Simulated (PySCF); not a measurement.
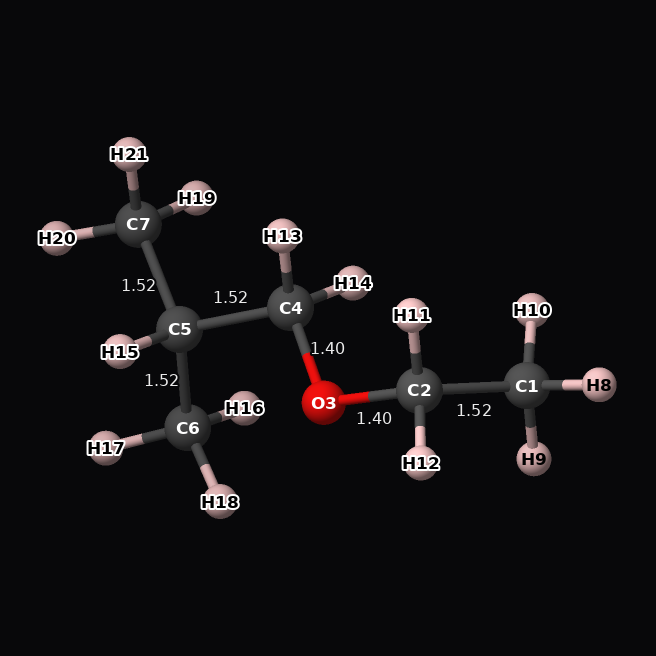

The numbers beside the sticks are distances in Å. Sticks don't show bond order. Computed geometry: PBE0-D3(BJ)/def2-SVP optimisation. No frequency run is at hand to confirm it as a minimum.

Which of the marked bonds are single, double, triple or aromatic?

C1–C2 single; C2–O3 single; O3–C4 single; C4–C5 single; C5–C6 single; C5–C7 single.

Write the SMILES.

CCOCC(C)C

Timing: the PBE0-D3(BJ)/def2-SVP geometry optimisation behind this (21 atoms in its input) took 50 s of wall time on one thread (processor not recorded).
